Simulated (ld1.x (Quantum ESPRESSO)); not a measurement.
# Mn: generating and testing a TM potential

Aim: build the potential from the settings below, then test how well it stands in for the atom: other configurations, scattering, ghost states and the plane-wave cutoff that it needs.

The numbers are computed with ld1.x (Quantum ESPRESSO) 7.5 (PBE, scalar-relativistic, spin-unpolarised reference atom).

## (1) The atom and the settings

Typed settings, in words:

- element: manganese (Mn, Z = 25)
- type: norm-conserving Troullier–Martins (Kleinman–Bylander form)
- frozen core: [Ne]
- valence charge: 15
- reference configuration: 3s2 3p6 3d6 4s1 4p0
- partial waves: 3p (bound): rc 0.85 bohr; 3d (bound): rc 1.40 bohr; 3s (bound): rc 1.00 bohr
- occupied shells without a wave: 4s
- local potential: the s channel
- core correction: Bessel-smoothed model core inside 0.60 bohr

The nodes and maxima of the atom's own shells, from an earlier all-electron run, set the scale for the radii.

All-electron outer shells of the reference configuration (PBE, scalar-relativistic, ld1.x):

```
shell  level (eV)  outermost node (bohr)  outermost maximum (bohr)
   2s     -739.19                   0.08                      0.23
   2p     -625.48                      –                      0.19
   3s      -81.62                   0.34                      0.74
   3p      -50.47                   0.31                      0.75
   4s       -4.13                   1.06                      2.63
   3d       -3.37                      –                      0.77
   4p       -0.93                   1.18                      3.83
```

## (2) Generating the potential

Mn.in reads:

```
 &input
   title='Mn', zed=25., rel=1, dft='PBE', iswitch=3,
   config='[Ar] 3d6 4s1 4p0',
   nld=3, rlderiv=1.55, eminld=-8.0, emaxld=5.0, deld=0.04
 /
 &inputp
   pseudotype=2, tm=.true., lloc=0,
   nlcc=.true., new_core_ps=.true., rcore=0.60,
   file_pseudopw='Mn.UPF', file_wfcaegen='ae.wfc', file_wfcncgen='nc.wfc', file_beta='beta', file_chi='chi'
 /
3
3P  2  1   6.00   0.00  0.85  0.85  0.0
3D  3  2   6.00   0.00  1.40  1.40  0.0
3S  1  0   2.00   0.00  1.00  1.00  0.0
 &test
   configts(1)='3s2 3p6 3d6 4s1 4p0'
 /
```

Run with:

```sh
ld1.x < Mn.in > Mn.out
```

Output in Mn.out (without the banner and most projector matrices):

```text
     Program LD1 v.7.5
     --------------------------- All-electron run ----------------------------

     Mn
     scalar relativistic calculation

     atomic number is 25.00
     dft =PBE   lsd =0 sic =0 latt =0  beta=0.20 tr2=1.0E-14
     Exchange-correlation= PBE
                           (   1   4   3   4   0   0   0)
     mesh =1187 r(mesh) = 100.09544 a.u. xmin = -7.00 dx = 0.01250
     1 Ry =  13.60569312 eV, c = 137.03599908

     n l     nl                  e(Ry)          e(Ha)          e(eV)
     1 0     1S 1( 2.00)      -472.2562      -236.1281     -6425.3730
     2 0     2S 1( 2.00)       -54.3291       -27.1646      -739.1855
     2 1     2P 1( 6.00)       -45.9721       -22.9860      -625.4817
     3 0     3S 1( 2.00)        -5.9987        -2.9993       -81.6159
     3 1     3P 1( 6.00)        -3.7097        -1.8548       -50.4726
     3 2     3D 1( 6.00)        -0.2480        -0.1240        -3.3735
     4 0     4S 1( 1.00)        -0.3038        -0.1519        -4.1329
     4 1     4P 1( 0.00)        -0.0681        -0.0341        -0.9271

     final scf error:  6.7E-15 reached in  39 iterations

     Etot =   -2316.620480 Ry,   -1158.310240 Ha,  -31519.227335 eV

     Ekin =    2342.148778 Ry,    1171.074389 Ha,   31866.557526 eV
     Encl =   -5537.081729 Ry,   -2768.540865 Ha,  -75335.834807 eV
     Eh   =     982.520439 Ry,     491.260220 Ha,   13367.871582 eV
     Exc  =    -104.207968 Ry,     -52.103984 Ha,   -1417.821635 eV

     normalization and overlap integrals

     s(1S/1S) =  1.000000  <r> =   0.0609  <r2> =    0.0050  r(max) =   0.0400
     s(2S/2S) =  1.000000  <r> =   0.2794  <r2> =    0.0922  r(max) =   0.2331
     s(2P/2P) =  1.000000  <r> =   0.2471  <r2> =    0.0751  r(max) =   0.1885
     s(3S/3S) =  1.000000  <r> =   0.8557  <r2> =    0.8464  r(max) =   0.7361
     s(3P/3P) =  1.000000  <r> =   0.9123  <r2> =    0.9845  r(max) =   0.7547
     s(3D/3D) =  1.000000  <r> =   1.3816  <r2> =    2.7531  r(max) =   0.7739
     s(4S/4S) =  1.000000  <r> =   3.3136  <r2> =   12.8704  r(max) =   2.6343
     s(4P/4P) =  1.000000  <r> =   5.2067  <r2> =   32.8974  r(max) =   3.8329

     ------------------------ End of All-electron run ------------------------

     --------------------- Generating NC pseudopotential ---------------------

      Generating local pot.: lloc=0, matching radius rcloc =   1.0000

      Computing core charge for nlcc:

       r > 0.60 : true rho core
      Core charge pseudized with two Bessel functions
      Integrated core pseudo-charge :   3.73

      Wfc   3P  rcut= 0.845  Using Troullier-Martins method

      Wfc   3D  rcut= 1.393  Using Troullier-Martins method

     ------------------- End of pseudopotential generation -------------------

     [... the all-electron block is printed once more ...]


     Computing logarithmic derivative in   1.54867
     Computing logarithmic derivative in   1.54867
     Computing the partial wave expansion
       no projector for channel:   0
     R is outside the sphere for l=    1 j= 0.00
     R is outside the sphere for l=    2 j= 0.00

     ---------------------- Testing the pseudopotential ----------------------

     Mn
     scalar relativistic calculation

     atomic number is 25.00   valence charge is 15.00
     dft =PBE   lsd =0 sic =0 latt =0  beta=0.20 tr2=1.0E-14
     mesh =1187 r(mesh) = 100.09544 xmin = -7.00 dx = 0.01250

     n l     nl             e AE (Ry)        e PS (Ry)    De AE-PS (Ry)
     1 0     3S   1( 2.00)       -5.99865       -5.99872        0.00007
     2 1     3P   1( 6.00)       -3.70967       -3.70977        0.00010
     3 2     3D   1( 6.00)       -0.24795       -0.24795        0.00000
     2 0     4S   1( 1.00)       -0.30376       -0.31076        0.00700  !
     3 1     4P   1( 0.00)       -0.06814       -0.06872        0.00058

     eps = 1.7E-15  iter = 14

     Etot =   -2316.620480 Ry,   -1158.310240 Ha,  -31519.227335 eV
     Etotps =  -215.406252 Ry,    -107.703126 Ha,   -2930.751368 eV

     Ekin =     103.577190 Ry,      51.788595 Ha,    1409.239465 eV
     Encl =    -433.215799 Ry,    -216.607899 Ha,   -5894.201213 eV
     Ehrt =     177.465783 Ry,      88.732891 Ha,    2414.544983 eV
     Ecxc =     -32.744115 Ry,     -16.372058 Ha,    -445.506386 eV
     (Ecc =      -8.251420 Ry,      -4.125710 Ha,    -112.266293 eV)
     Epseu=     -30.489312 Ry,     -15.244656 Ha,    -414.828217 eV

     ---------------------- End of pseudopotential test ----------------------
```

Wall time 2.6 s (1 thread, shared host). (Generation and the later configuration tests together.)

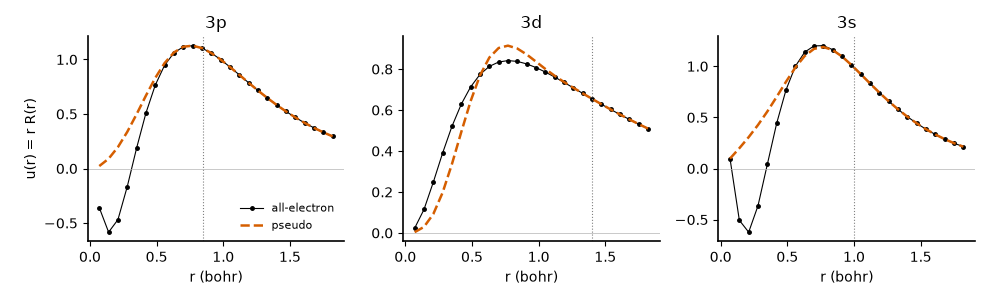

All-electron and pseudo partial waves (3p, 3d, 3s), with the matching radii dotted. The curves join 26 sampled radii, too few to resolve the innermost nodes.

## (3) Configuration tests

Mn.test.in reads:

```
 &input
   title='Mn', zed=25., rel=1, dft='PBE', iswitch=2,
   config='[Ar] 3d6 4s1 4p0'
 /
 &test
   file_pseudo='Mn.UPF', nconf=8,
   configts(1)='3s2 3p6 3d6 4s1 4p0',
   configts(2)='3s2 3p6 3d5 4s2 4p0',
   configts(3)='3s2 3p6 3d5 4s1 4p0',
   configts(4)='3s2 3p6 3d5 4s0 4p0',
   configts(5)='3s2 3p6 3d3 4s0 4p0',
   configts(6)='3s2 3p6 3d5 4s1 4p1',
   configts(7)='3s2 3p6 3d4 4s0 4p0',
   configts(8)='3s2 3p6 3d5 4s0 4p2'
 /
```

Run with:

```sh
ld1.x < Mn.test.in > Mn.test.out
```

Mn.test.out, the pseudopotential blocks:

```text
     ---------------------- Testing the pseudopotential ----------------------

     Mn
     scalar relativistic calculation

     atomic number is 25.00   valence charge is 15.00
     dft =PBE   lsd =0 sic =0 latt =0  beta=0.20 tr2=1.0E-14
     mesh =1187 r(mesh) = 100.09544 xmin = -7.00 dx = 0.01250

     n l     nl             e AE (Ry)        e PS (Ry)    De AE-PS (Ry)
     1 0     3S   1( 2.00)       -5.99865       -5.99872        0.00007
     2 1     3P   1( 6.00)       -3.70967       -3.70977        0.00010
     3 2     3D   1( 6.00)       -0.24795       -0.24795        0.00000
     2 0     4S   1( 1.00)       -0.30376       -0.31076        0.00700  !
     3 1     4P   1( 0.00)       -0.06814       -0.06872        0.00058

     eps = 3.6E-15  iter = 14

     Etot =   -2316.620480 Ry,   -1158.310240 Ha,  -31519.227335 eV
     Etotps =  -215.406252 Ry,    -107.703126 Ha,   -2930.751367 eV

     Ekin =     103.577190 Ry,      51.788595 Ha,    1409.239466 eV
     Encl =    -433.215799 Ry,    -216.607899 Ha,   -5894.201213 eV
     Ehrt =     177.465783 Ry,      88.732891 Ha,    2414.544983 eV
     Ecxc =     -32.744115 Ry,     -16.372058 Ha,    -445.506386 eV
     (Ecc =      -8.251420 Ry,      -4.125710 Ha,    -112.266293 eV)
     Epseu=     -30.489312 Ry,     -15.244656 Ha,    -414.828217 eV

     ---------------------- End of pseudopotential test ----------------------

     ---------------------- Testing the pseudopotential ----------------------

     Mn
     [...]
     n l     nl             e AE (Ry)        e PS (Ry)    De AE-PS (Ry)
     1 0     3S   1( 2.00)       -6.31200       -6.30345       -0.00855  !
     2 1     3P   1( 6.00)       -4.01252       -4.00480       -0.00772  !
     3 2     3D   1( 5.00)       -0.49765       -0.48897       -0.00868  !
     2 0     4S   1( 2.00)       -0.37535       -0.37783        0.00248
     3 1     4P   1( 0.00)       -0.10072       -0.09674       -0.00398

     eps = 5.7E-15  iter = 19

     Etot =   -2316.594182 Ry,   -1158.297091 Ha,  -31518.869530 eV
     Etotps =  -215.388740 Ry,    -107.694370 Ha,   -2930.513104 eV
     dEtot_ae =       0.026298 Ry
     dEtot_ps =       0.017512 Ry,   Delta E=       0.008786 Ry

     [...]
     ---------------------- End of pseudopotential test ----------------------

     ---------------------- Testing the pseudopotential ----------------------

     Mn
     [...]
     n l     nl             e AE (Ry)        e PS (Ry)    De AE-PS (Ry)
     1 0     3S   1( 2.00)       -6.91644       -6.92144        0.00499
     2 1     3P   1( 6.00)       -4.61791       -4.62327        0.00536  !
     3 2     3D   1( 5.00)       -1.09569       -1.10013        0.00443
     2 0     4S   1( 1.00)       -0.87298       -0.89488        0.02190  !
     3 1     4P   1( 0.00)       -0.52869       -0.54186        0.01317  !

     eps = 1.8E-15  iter = 15

     Etot =   -2315.975618 Ry,   -1157.987809 Ha,  -31510.453542 eV
     Etotps =  -214.758500 Ry,    -107.379250 Ha,   -2921.938246 eV
     dEtot_ae =       0.644862 Ry
     dEtot_ps =       0.647752 Ry,   Delta E=      -0.002891 Ry

     [...]
     ---------------------- End of pseudopotential test ----------------------

     ---------------------- Testing the pseudopotential ----------------------

     Mn
     [...]
     n l     nl             e AE (Ry)        e PS (Ry)    De AE-PS (Ry)
     1 0     3S   1( 2.00)       -7.62193       -7.64096        0.01902  !
     2 1     3P   1( 6.00)       -5.32345       -5.34234        0.01889  !
     3 2     3D   1( 5.00)       -1.78734       -1.80582        0.01849  !
     2 0     4S   1( 0.00)       -1.42860       -1.47247        0.04386  !
     3 1     4P   1( 0.00)       -1.02115       -1.05965        0.03850  !

     eps = 4.8E-15  iter = 17

     Etot =   -2314.829120 Ry,   -1157.414560 Ha,  -31494.854637 eV
     Etotps =  -213.579063 Ry,    -106.789531 Ha,   -2905.891186 eV
     dEtot_ae =       1.791360 Ry
     dEtot_ps =       1.827190 Ry,   Delta E=      -0.035829 Ry

     [...]
     ---------------------- End of pseudopotential test ----------------------

     ---------------------- Testing the pseudopotential ----------------------

     Mn
     [...]
     n l     nl             e AE (Ry)        e PS (Ry)    De AE-PS (Ry)
     1 0     3S   1( 2.00)      -10.47410      -10.48669        0.01259  !
     2 1     3P   1( 6.00)       -8.13237       -8.14561        0.01324  !
     3 2     3D   1( 3.00)       -4.46327       -4.46270       -0.00057
     2 0     4S   1( 0.00)       -3.10609       -3.18626        0.08017  !
     3 1     4P   1( 0.00)       -2.53034       -2.59545        0.06511  !

     eps = 6.1E-15  iter = 11

     Etot =   -2308.708065 Ry,   -1154.354033 Ha,  -31411.573443 eV
     Etotps =  -207.432882 Ry,    -103.716441 Ha,   -2822.268134 eV
     dEtot_ae =       7.912415 Ry
     dEtot_ps =       7.973371 Ry,   Delta E=      -0.060956 Ry

     [...]
     ---------------------- End of pseudopotential test ----------------------

     ---------------------- Testing the pseudopotential ----------------------

     Mn
     [...]
     n l     nl             e AE (Ry)        e PS (Ry)    De AE-PS (Ry)
     1 0     3S   1( 2.00)       -6.43159       -6.42708       -0.00451
     2 1     3P   1( 6.00)       -4.13239       -4.12845       -0.00394
     3 2     3D   1( 5.00)       -0.61256       -0.60753       -0.00503  !
     2 0     4S   1( 1.00)       -0.44785       -0.45329        0.00544  !
     3 1     4P   1( 1.00)       -0.15570       -0.15090       -0.00479

     eps = 8.5E-15  iter = 19

     Etot =   -2316.310673 Ry,   -1158.155336 Ha,  -31515.012189 eV
     Etotps =  -215.096634 Ry,    -107.548317 Ha,   -2926.538798 eV
     dEtot_ae =       0.309807 Ry
     dEtot_ps =       0.309618 Ry,   Delta E=       0.000189 Ry

     [...]
     ---------------------- End of pseudopotential test ----------------------

     ---------------------- Testing the pseudopotential ----------------------

     Mn
     [...]
     n l     nl             e AE (Ry)        e PS (Ry)    De AE-PS (Ry)
     1 0     3S   1( 2.00)       -8.95436       -8.97287        0.01851  !
     2 1     3P   1( 6.00)       -6.63637       -6.65520        0.01883  !
     3 2     3D   1( 4.00)       -3.02839       -3.04261        0.01422  !
     2 0     4S   1( 0.00)       -2.21721       -2.27716        0.05995  !
     3 1     4P   1( 0.00)       -1.72124       -1.77285        0.05162  !

     eps = 5.7E-15  iter = 22

     Etot =   -2312.438988 Ry,   -1156.219494 Ha,  -31462.335241 eV
     Etotps =  -211.171885 Ry,    -105.585943 Ha,   -2873.139869 eV
     dEtot_ae =       4.181492 Ry
     dEtot_ps =       4.234367 Ry,   Delta E=      -0.052875 Ry

     [...]
     ---------------------- End of pseudopotential test ----------------------

     ---------------------- Testing the pseudopotential ----------------------

     Mn
     [...]
     n l     nl             e AE (Ry)        e PS (Ry)    De AE-PS (Ry)
     1 0     3S   1( 2.00)       -6.53695       -6.53525       -0.00170
     2 1     3P   1( 6.00)       -4.23785       -4.23642       -0.00143
     3 2     3D   1( 5.00)       -0.71261       -0.70991       -0.00270
     2 0     4S   1( 0.00)       -0.50652       -0.51372        0.00720  !
     3 1     4P   1( 2.00)       -0.20048       -0.19449       -0.00599  !

     eps = 9.8E-15  iter = 17

     Etot =   -2316.011362 Ry,   -1158.005681 Ha,  -31510.939855 eV
     Etotps =  -214.785546 Ry,    -107.392773 Ha,   -2922.306227 eV
     dEtot_ae =       0.609119 Ry
     dEtot_ps =       0.620706 Ry,   Delta E=      -0.011588 Ry

     [...]
     ---------------------- End of pseudopotential test ----------------------
```

The tests as a table, with energies relative to 3s2 3p6 3d6 4s1 4p0.

```tsv
valence configuration	charge	ΔE all-electron (eV)	error AE − PS (meV)
3s2 3p6 3d5 4s2 4p0	0	0.358	+120
3s2 3p6 3d5 4s1 4p0	+1	8.774	-39
3s2 3p6 3d5 4s0 4p0	+2	24.373	-487
3s2 3p6 3d3 4s0 4p0	+4	107.654	-829
3s2 3p6 3d5 4s1 4p1	0	4.215	+2.6
3s2 3p6 3d4 4s0 4p0	+3	56.892	-719
3s2 3p6 3d5 4s0 4p2	0	8.287	-158
```

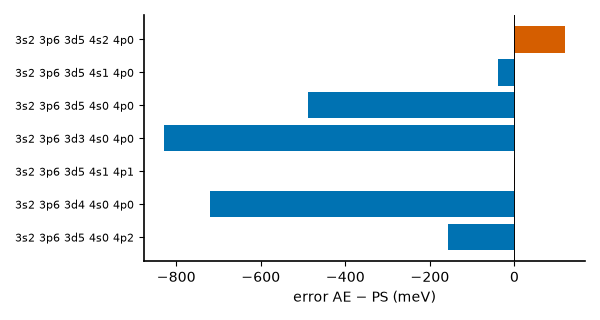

Error of the potential in each test configuration.

## (4) Does it scatter like the atom?

Taken from the files of the generation run. The phase is arctan(r·u′/u) with u = r·R, unwrapped, with energies in Ry. A pole is an energy at which the radial function vanishes at the test radius. The pseudo phase is shifted by a multiple of π to meet the all-electron one at the reference energy. Levels narrower than the energy grid can be missing from the poles. The last column is the largest difference on the grid between −1 and +1 Ry.

| channel | radius (bohr) | reference (Ry) | poles AE | poles PS | window around the reference with phases within 0.05 rad (Ry) | largest difference near zero (rad) |
| --- | --- | --- | --- | --- | --- | --- |
| s | 1.55 | -6.00 | -5.31 | -5.31 | below 1.5 | 0.030 |
| p | 1.55 | -3.71 | -2.79 | -2.79 | below 3.7 | 0.005 |
| d | 1.55 | -0.25 | 1.17 | 1.19 | the whole range | 0.002 |

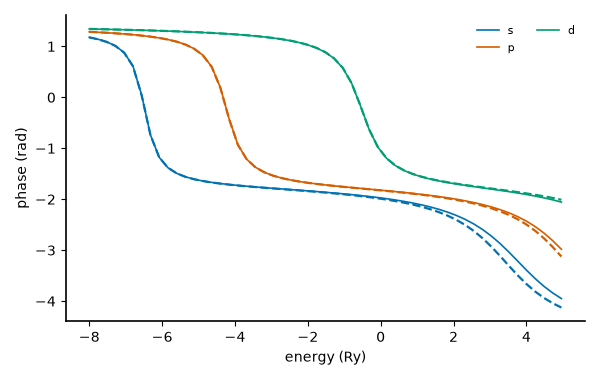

Phases by channel: all-electron solid, pseudo dashed.

## (5) Cutoff and ghost test in a Bessel basis

This step uses the generator's waves and projectors in a separate script. Basis: spherical Bessel functions vanishing at 20 bohr, q² up to the cutoff; potential fixed at the reference.

All-electron valence levels (Ry): 3p -3.7097, 4p -0.0681, 3d -0.2480, 3s -5.9986, 4s -0.3038. The lowest levels of each channel (Ry) by cutoff; the last column sums, over occupied levels, occupation times the distance from the level at 400 Ry. A positive value at high cutoff is not a bound level.

```csv
cutoff (Ry),p #1,p #2,d #1,s #1,s #2,f #1,Σ f·Δε (mRy)
8,-1.4396,-0.0162,0.0533,-5.2835,-0.2503,0.1076,16919.3
15,-2.6417,-0.0415,0.0528,-5.5390,-0.2853,0.1076,9158.1
25,-3.3952,-0.0589,0.0520,-5.5882,-0.2876,0.1076,4531.5
40,-3.6671,-0.0670,0.0474,-5.8396,-0.2994,0.1076,2357.5
55,-3.6924,-0.0682,-0.0300,-5.9571,-0.3075,0.1076,1498.4
80,-3.6971,-0.0683,-0.2059,-5.9803,-0.3099,0.1076,366.0
110,-3.7068,-0.0685,-0.2466,-5.9864,-0.3101,0.1076,50.7
140,-3.7092,-0.0686,-0.2478,-5.9959,-0.3105,0.1076,10.0
160,-3.7094,-0.0687,-0.2478,-5.9977,-0.3107,0.1076,4.9
230,-3.7096,-0.0687,-0.2479,-5.9983,-0.3107,0.1076,1.7
260,-3.7097,-0.0687,-0.2479,-5.9986,-0.3108,0.1076,0.5
350,-3.7098,-0.0687,-0.2480,-5.9987,-0.3108,0.1076,0.1
400,-3.7098,-0.0687,-0.2480,-5.9987,-0.3108,0.1076,0.0
```

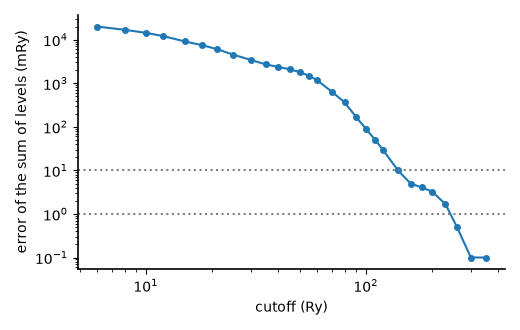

Occupation-weighted error of the valence levels against the cutoff; the dotted lines mark 10 and 1 mRy.

The sum stays within 10 mRy from 140 Ry and within 1 mRy from 260 Ry. The sum leaves out empty levels, which can need more. Ghost test: no level below the all-electron spectrum of its channel (p, d, s, f tested).

## (6) What came out

| quantity | value |
| --- | --- |
| cutoffs for 10 and 1 mRy, occupied levels | 140 Ry and 260 Ry |
| bound ghosts | none found |
| largest miss of a reference level | 95 meV (4s) |
| largest test error (AE − PS) | -829 meV, for 3s2 3p6 3d3 4s0 4p0 |
| largest phase difference near zero energy, channels read | 0.030 rad |

**Reading.** Already in the reference configuration the 4s level is off by 95 meV; it has no partial wave or projector of its own. By total energies transferability is poor: the largest error is 829 meV on 107.7 eV, for 3s2 3p6 3d3 4s0 4p0. That test lies far up in energy; among those under 40 eV, nearer to bonding, the largest error is 487 meV. It counts as very hard, with 140 Ry needed at the looser tolerance. The Bessel-basis test finds no level below the valence levels. Of the channels read, s scatters worst near zero energy, by up to 0.03 rad. All of this concerns the isolated atom, not yet a solid.
